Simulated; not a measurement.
# CdS monolayer under uniaxial strain along the armchair direction, normal to a, with the width clamped, part 2 of 3

Wanted: the shifts of the zone-centre modes of CdS monolayer with strain.

DFT PBE, scalar-relativistic, plane waves, PAW; PAW set soft_1.

So far: Set-up; Bringing the structure to rest.

## (3) Tight relaxation

Phonons need small forces and stress, so the relaxation is finished with tight tolerances on 9×9×1 k points.

The input, input.yaml:

```yaml
crystal:
  lattice:
    - [4.2501498153, 0.0, 0.0]
    - [-2.1250749077, 3.6807377099, 0.0]
    - [0.0, 0.0, 23.8]
  atoms:
    - { symbol: Cd, position: [0.3333333333, 0.6666666667, 0.4201680672] }
    - { symbol: S, position: [0.6666666667, 0.3333333333, 0.4201680672] }
  periodic: [true, true, false]
kpoints:
  mp_grid: { grid: [9, 9, 1] }
hamiltonian:
  xc: pbe
  pseudopotentials: { kind: paw, paw: { folder: soft_1 } }
scf:
  occupations: { method: fixed }
output:
  forces: true
  stress: true
  eigenvalues: true
  write_density: true
  write_potential: true
  elf: true
  volumetric_format: npy
relax:
  adjacent_minimum: "off"
  f_tol: 0.001
  max_steps: 60
  cell: { stress_2d_tol: 0.002 }
```

On the command line:

```console
$ dft run input.yaml --threads 4 --pin off --max-ram 16384MiB --backend cpu --events-out ev --progress --plain --runs-dir out
```

Numbers of over 12 decimals in the logs are rounded to 6 here.

The log of the run:

```text
[...]
Crystal: 2 atoms, lattice volume = 372.320 Å³
Basis set: ecut = 420 eV, 7249 PW (Γ), exchange–correlation on 60×60×320 points (8 copies of the dense FFT grid, shifted against one another)
Bands: 17, of which v1, the nominal top of the filled ones, is band 13 counted from 1 (12 counted from 0)
Symmetry: 12 space group operations
[...]
k-points: 12 of 81 (time reversal used)
[...]
° read free of the cell's end (the report's vacuum.weakly_bound_levels)
--- Relaxed structure (1 steps of the walk, 1 accepted, 1 SCFs on fresh bases) ---
[...]
cell:  # Å, volume = 372.3197 Å³
    - [4.250150, 2.886749366579858e-11, 0.0]
    - [-2.125075, 3.680738, 0.0]
    - [0.0, 0.0, 23.8]
  atoms:
    - { symbol: Cd, position: [0.333333, 0.666667, 0.420168] }
    - { symbol: S, position: [0.666667, 0.333333, 0.420168] }
[key lines of the parts left out:]
SCF converged after 9 iterations
Free energy (F): -9157.403894 eV
Fermi energy:    -5.774875 eV
P = ½ c Tr σ = 0.0008 N/m
```

Wall time 6.4 s (4 threads of Arm Neoverse V1, shared host); peak memory 0.6 GiB.

Little changed from the start: no atom moved by 0.005 Å and no cell edge by 0.1 %.

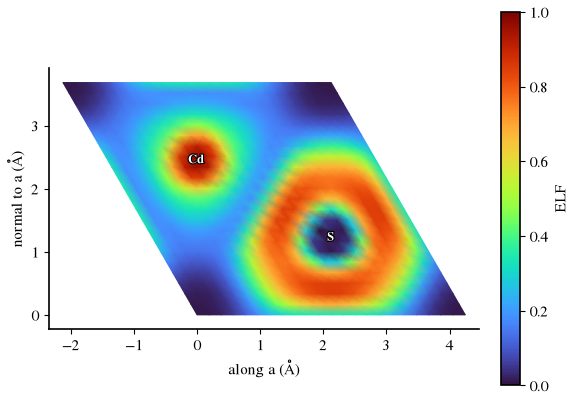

ELF in the ab plane at fractional z = 0.420, with atoms of Cd and S within 0.2 Å of it. It is the smooth field of the valence electrons, not physical close to the nuclei.

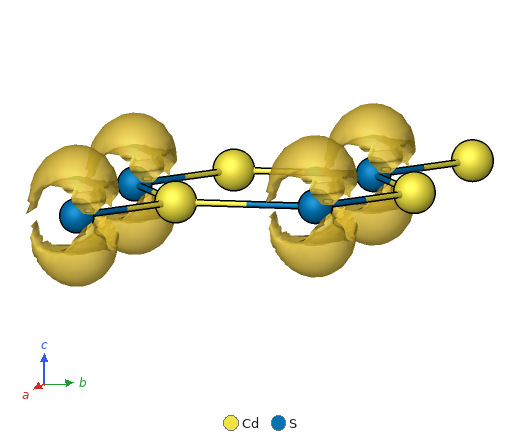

Surface of ELF = 0.85. 2×2×1 cells are drawn.

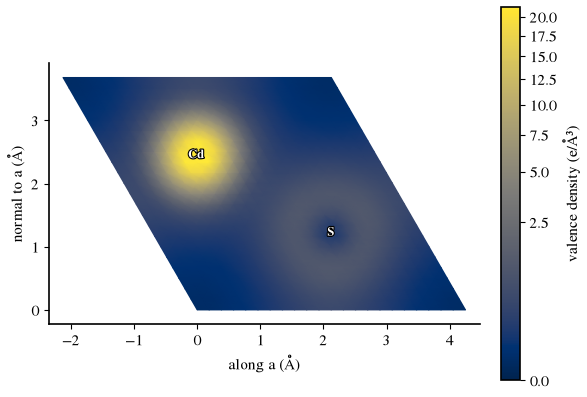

Valence density in the ab plane at fractional z = 0.420, with atoms of Cd and S within 0.2 Å of it. It is the smooth field of the valence electrons, not physical close to the nuclei. The colour scale is stretched toward low values.

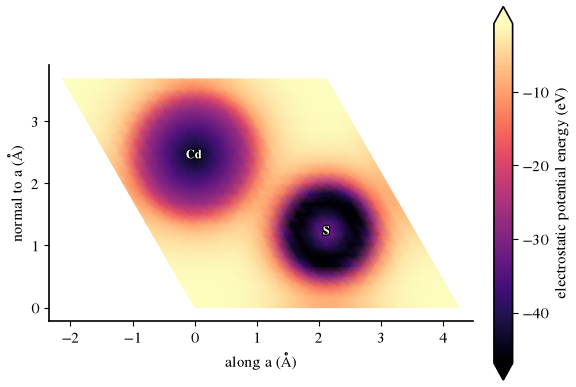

Electrostatic potential energy in the ab plane at fractional z = 0.420, with atoms of Cd and S within 0.2 Å of it. With pseudopotentials it is smooth inside the atoms' cores, unlike the true potential.

The forces vanish by symmetry, within the tolerances set.

## (4) Modes at rest

The force constants come from the linear response of the density to a displacement.

The modes at rest are the reference of the series.

input.yaml, the sections that differ from step 3:

```yaml
output:
  eigenvalues: true
phonons:
  method: dfpt
# crystal, kpoints, hamiltonian, scf: as in step 3
# relax: removed
```

The log of the run:

```text
Warning: crystal.symmetry: narrowed to the stabiliser of the run's FFT grids — unitary ops 12 → 6. A phonons.method: dfpt run fills in the rows of the dynamical matrix that it does not solve by its symmetry operations, which is exact only for operations that map its FFT grids onto themselves: filled in by any other, the frequencies could depend on the order in which like atoms are typed, or, by more than the grids' own error, on where the crystal sits among the grids' points. Excluded: 6 operations. The run can therefore solve more perturbations, solve them on more k-points, or both, and cost more. [rest of the remark cut]
[...]
Crystal: 2 atoms, lattice volume = 372.320 Å³
Basis set: ecut = 420 eV, 7249 PW (Γ), exchange–correlation on 60×60×320 points (8 copies of the dense FFT grid, shifted against one another)
Bands: 17, of which v1, the nominal top of the filled ones, is band 13 counted from 1 (12 counted from 0)
Symmetry: 12 space group operations
k-points: 25 of 81 (irreducible under 2 space group operations, time reversal used)
[...]
SCF iter   1: F=—  HF=-9158.192229 eV  |F-HF|=—  |Δ(HF+E_count)|=         —  Δρ=1.69e-2  dr2=2.45e0  ethr=3.10e-3  ⟨swp⟩=7.4  Hψ=2458  notcnv=0  defer=46
[...]
SCF iter   9: F=-9157.403894 eV  HF=-9157.403894 eV  |F-HF|=9.09e-12  |Δ(HF+E_count)|=  7.55e-10  Δρ=7.37e-8  dr2=1.52e-11  ethr=1.00e-12  ⟨swp⟩=23.0  Hψ=4497  notcnv=0
SCF 1 converged in 9 iterations: F = -9157.403894 eV  dr2 = 1.52e-11
[...]
DFPT response loops at Γ: preconditioner auto → none (the input reference at scf.mixing.eps_inf says where Resta's filter doesn't serve); β = 0.50; Broyden in place of MSR1
SCF converged after 9 iterations
Free energy (F): -9157.403894 eV
[...]
Internal energy: -9157.403894 eV  (E = F + TS)
E sigma→0 (E₀):  -9157.403894 eV
Fermi energy:    -5.774873 eV
[...]
--- Band table (eV; the first three rows and the last of 25) ---
  k-point 0: bands = [... 9 lower, -12.6910, -6.9604, -5.7749, -5.7749, -4.1426, -0.6294 (-0.6311°), -0.3987, 0.5288]
  k-point 1: bands = [... 9 lower, -12.6787, -6.8649, -6.5040, -5.9549, -3.4803, -0.6002 (-0.6011°), -0.2568, 0.6061]
  k-point 2: bands = [... 9 lower, -12.6444, -7.6470, -6.6079, -6.3720, -2.5938, -0.6200 (-0.6201°), 0.0567, 0.8421]
  k-point 24: bands = [... 9 lower, -12.5205, -8.8246, -7.4648, -6.1276, -1.1920, -0.8962, 0.6688, 1.4962]
  ° read free of the cell's end (the report's vacuum.weakly_bound_levels)
--- Phonons (Γ-DFPT): 4 representative perturbations + reference, on 25 of 81 k-points (Σ response iterations 19) ---
  ASR residual: 1.127e-4 → 0.000e0 eV/Å²; symmetrization residual: 1.094e-5 eV/Å²
  The last average, over the group as it would stand without the narrowing to the FFT grids, took up to 8.882e-16 eV/Å² of the zone centre's force constants
  ASR residual per site (eV/Å²): 1.13e-4 1.65e-5
  Γ frequencies (cm⁻¹): 0.00 0.00 0.00 58.64 288.72 288.72
  non-analytic LO–TO correction: not included (Born effective charges unavailable; polar crystals: no LO–TO splitting at Γ)
```

Elapsed: 24 s, on 4 threads; peak memory 1 GiB; 89 s of CPU time.

Numbers from this step:

```yaml
sum_rule_residual_before_enforcement: 1.13e-4 eV/Å²
point_group: -6m2
highest_optical_mode_at_the_zone_centre_no_lo_to_term: 288.7 cm⁻¹
lowest_optical_zone_centre_mode: 58.64 cm⁻¹
```

Without the LO-TO term. Patterns of degenerate modes are one choice out of their space. Modes at Γ, with each element's share of the kinetic energy:

| mode | frequency (cm⁻¹) | symmetry | Cd % | S % |
| --- | --- | --- | --- | --- |
| 1 | 0.0 | acoustic | 78 | 22 |
| 2 | 0.0 | acoustic | 78 | 22 |
| 3 | 0.0 | acoustic | 78 | 22 |
| 4 | 58.6 | A2'' | 22 | 78 |
| 5 | 288.7 | E' | 22 | 78 |
| 6 | 288.7 | E' | 22 | 78 |

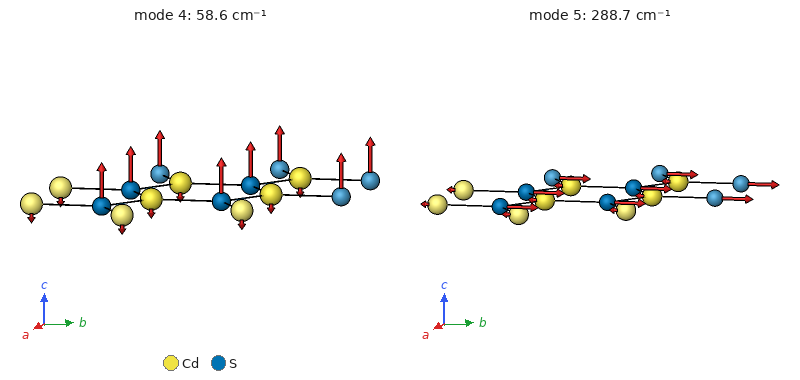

Displacement patterns of modes 4 and 5 at Γ; arrows are exaggerated. 2×2×1 cells are drawn. Some periodic images of atoms are drawn too.

Before it was imposed, the acoustic sum rule was missed by 1.1e-4 eV/Å². Small misses are needed for a sound result but don't prove that mesh and cutoff are converged. The lowest optical mode is real, 58.6 cm⁻¹.

## (5) A member of the series: uniaxial strain of +5 % along the armchair direction, normal to a, with the width clamped

The cell takes a uniaxial strain of +5 % along the armchair direction, normal to a, with the width clamped. The cell is held, and the atoms relax in it.

input.yaml, the sections that differ from step 4:

```yaml
crystal:
  lattice:
    - [4.2501498153, 0.0, 0.0]
    - [-2.1250749077, 3.8647745954, 0.0]
    - [0.0, 0.0, 23.8]
  atoms:
    - { symbol: Cd, position: [0.3359874945, 0.6719749889, 0.4201680672] }
    - { symbol: S, position: [0.6640125055, 0.3280250111, 0.4201680672] }
  periodic: [true, true, false]
output:
  forces: true
  stress: true
  eigenvalues: true
relax:
  adjacent_minimum: "off"
  f_tol: 0.001
  max_steps: 60
# kpoints, hamiltonian, scf: as in step 4
# phonons: removed
```

The log of the run:

```text
[...]
--- Relaxed structure (4 steps of the walk, 4 accepted, 0 SCFs on fresh bases) ---
  F+E_penalty+E_count = -9157.35186712 eV   max|allowed force component| = 1.235e-4 eV/Å
  cell:  # Å, volume = 390.9357 Å³
    - [4.2501498153, 2.7492851110544147e-11, 0.0]
    - [-2.125074907675, 3.864775, 0.0]
    - [0.0, 0.0, 23.8]
  atoms:
    - { symbol: Cd, position: [0.336491, 0.672982, 0.420168] }
    - { symbol: S, position: [0.663509, 0.327018, 0.420168] }
[key lines of the parts left out:]
SCF converged after 2 iterations
Free energy (F): -9157.351867 eV
Fermi energy:    -5.785605 eV
P = ½ c Tr σ = -1.5778 N/m
```

The job ended after 17 s (4 threads; peak memory 0.68 GiB; 64 s of CPU time).

Hardly anything moved in the relaxation; the energy changed by under 0.2 meV an atom.

Numbers from this step:

- gap on the k-mesh: 1.305 eV
- area per atom: 8.213 Å²

The largest force component left is 0.12 meV/Å.

## (6) Modes of this member: uniaxial strain of +5 % along the armchair direction, normal to a, with the width clamped

The zone-centre modes follow for uniaxial strain of +5 % along the armchair direction, normal to a, with the width clamped.

input.yaml, the sections that differ from step 5:

```yaml
crystal:
  lattice:
    - [4.2501498153, 0.0, 0.0]
    - [-2.1250749077, 3.8647745954, 0.0]
    - [0.0, 0.0, 23.8]
  atoms:
    - { symbol: Cd, position: [0.3364911292, 0.6729822584, 0.4201680672] }
    - { symbol: S, position: [0.6635088708, 0.3270177416, 0.4201680672] }
  periodic: [true, true, false]
output:
  eigenvalues: true
phonons:
  method: dfpt
# kpoints, hamiltonian, scf: as in step 5
# relax: removed
```

The log of the run:

```text
[...]
Crystal: 2 atoms, lattice volume = 390.936 Å³
Basis set: ecut = 420 eV, 7673 PW (Γ), exchange–correlation on 60×60×320 points (8 copies of the dense FFT grid, shifted against one another)
Bands: 17, of which v1, the nominal top of the filled ones, is band 13 counted from 1 (12 counted from 0)
Symmetry: 4 space group operations
k-points: 25 of 81 (irreducible under 2 space group operations, time reversal used)
[...]
SCF iter   1: F=—  HF=-9158.175134 eV  |F-HF|=—  |Δ(HF+E_count)|=         —  Δρ=1.66e-2  dr2=2.60e0  ethr=3.10e-3  ⟨swp⟩=6.9  Hψ=2362  notcnv=0  defer=45
[...]
SCF iter  10: F=-9157.351867 eV  HF=-9157.351867 eV  |F-HF|=7.28e-12  |Δ(HF+E_count)|=  2.58e-10  Δρ=7.59e-8  dr2=2.52e-11  ethr=1.00e-12  ⟨swp⟩=22.2  Hψ=4389  notcnv=0
SCF 1 converged in 10 iterations: F = -9157.351867 eV  dr2 = 2.52e-11
[...]
SCF converged after 10 iterations
Free energy (F): -9157.351867 eV
[...]
Internal energy: -9157.351867 eV  (E = F + TS)
E sigma→0 (E₀):  -9157.351867 eV
Fermi energy:    -5.785610 eV
[...]
--- Band table (eV; the first three rows and the last of 25) ---
  k-point 0: bands = [... 9 lower, -12.7771, -6.8041, -6.0649, -5.7856, -4.4803, -0.6908 (-0.6920°), -0.4088, 0.4908]
  k-point 1: bands = [... 9 lower, -12.7680, -6.7533, -6.7228, -5.9316, -3.8095, -0.6827 (-0.6834°), -0.2788, 0.5556]
  k-point 2: bands = [... 9 lower, -12.7436, -7.8019, -6.5040, -6.2727, -2.8496, -0.7541 (-0.7541°), 0.0272, 0.6604]
  k-point 24: bands = [... 9 lower, -12.5750, -8.7121, -7.4430, -6.0632, -1.7070, -0.9250, 0.3150, 1.3285]
  ° read free of the cell's end (the report's vacuum.weakly_bound_levels)
[...]
ASR residual: 5.328e-5 → 0.000e0 eV/Å²; symmetrization residual: 9.265e-6 eV/Å²
[...]
ASR residual per site (eV/Å²): 2.30e-5 5.33e-5
  Γ frequencies (cm⁻¹): 0.00 0.00 0.00 81.82 245.87 248.25
[...]
```

The job ended after 32 s (4 threads; peak memory 1 GiB).

This step gave:

```yaml
sum_rule_residual_before_enforcement: 5.33e-5 eV/Å²
point_group: mm2
highest_optical_mode_at_the_zone_centre_no_lo_to_term: 248.2 cm⁻¹
lowest_optical_zone_centre_mode: 81.82 cm⁻¹
```

Without the LO-TO term. Patterns of degenerate modes are one choice out of their space. The modes at Γ (shares of kinetic energy by element, %):

| mode | frequency (cm⁻¹) | symmetry | Cd % | S % |
| --- | --- | --- | --- | --- |
| 1 | 0.0 | acoustic | 78 | 22 |
| 2 | 0.0 | acoustic | 78 | 22 |
| 3 | 0.0 | acoustic | 78 | 22 |
| 4 | 81.8 | B1 | 22 | 78 |
| 5 | 245.9 | A1 | 22 | 78 |
| 6 | 248.2 | B2 | 22 | 78 |

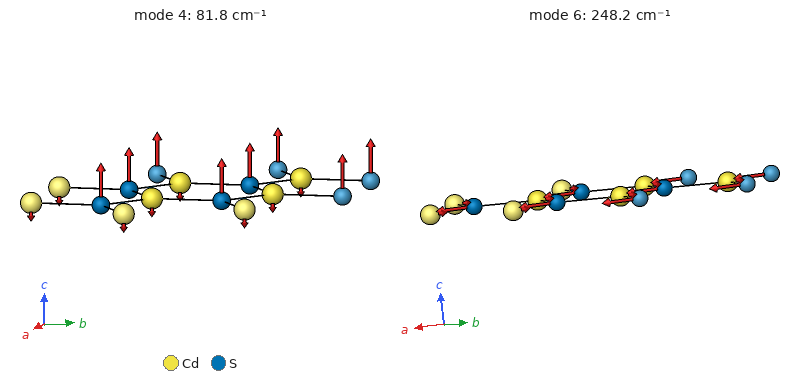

Displacement patterns of modes 4 and 6 at Γ; arrows are exaggerated. 2×2×1 cells are drawn. Some periodic images of atoms are drawn too.

The lowest optical mode is real, 81.8 cm⁻¹, and the highest lies at 248.2 cm⁻¹.

For the highest optical mode at the zone centre (no LO-TO term), step 4 gave 289 cm⁻¹; this run, with strain 5 %, gives 248 cm⁻¹ (-14 %).

## (7) A member of the series: uniaxial strain of -3 % along the armchair direction, normal to a, with the width clamped

The cell takes a uniaxial strain of -3 % along the armchair direction, normal to a, with the width clamped. The cell is held, and the atoms relax in it.

input.yaml, the sections that differ from step 6:

```yaml
crystal:
  lattice:
    - [4.2501498153, 0.0, 0.0]
    - [-2.1250749077, 3.5703155786, 0.0]
    - [0.0, 0.0, 23.8]
  atoms:
    - { symbol: Cd, position: [0.3316585877, 0.6633171754, 0.4201680672] }
    - { symbol: S, position: [0.6683414123, 0.3366828246, 0.4201680672] }
  periodic: [true, true, false]
output:
  forces: true
  stress: true
  eigenvalues: true
relax:
  adjacent_minimum: "off"
  f_tol: 0.001
  max_steps: 60
# kpoints, hamiltonian, scf: as in step 6
# phonons: removed
```

The log of the run:

```text
[...]
Crystal: 2 atoms, lattice volume = 361.150 Å³
Basis set: ecut = 420 eV, 6995 PW (Γ), exchange–correlation on 60×60×320 points (8 copies of the dense FFT grid, shifted against one another)
Bands: 17, of which v1, the nominal top of the filled ones, is band 13 counted from 1 (12 counted from 0)
Symmetry: 4 space group operations
[...]
--- Relaxed structure (4 steps of the walk, 4 accepted, 0 SCFs on fresh bases) ---
  F+E_penalty+E_count = -9157.38324735 eV   max|allowed force component| = 6.300e-4 eV/Å
  cell:  # Å, volume = 361.1502 Å³
    - [4.2501498153, 2.976030274859067e-11, 0.0]
    - [-2.125074907675, 3.570316, 0.0]
    - [0.0, 0.0, 23.8]
  atoms:
    - { symbol: Cd, position: [0.330733, 0.661467, 0.420168] }
    - { symbol: S, position: [0.669267, 0.338533, 0.420168] }
[key lines of the parts left out:]
SCF converged after 4 iterations
Free energy (F): -9157.383247 eV
Fermi energy:    -5.569908 eV
P = ½ c Tr σ = 1.2003 N/m
```

Run time: 15 s. Hardware: 4 threads; peak memory 0.65 GiB; 59 s of CPU time.

[end of part 2 of 3]

[Logs are printed without paths, hosts, clocks, repeated set-up lines and the standing remarks that a program may print on its own settings, such as how far it seeks lower states.]

[Hosts, paths, dates, database ids (printed as entryN), source tags and the programs' standing remarks are cut or masked in the printed files.]
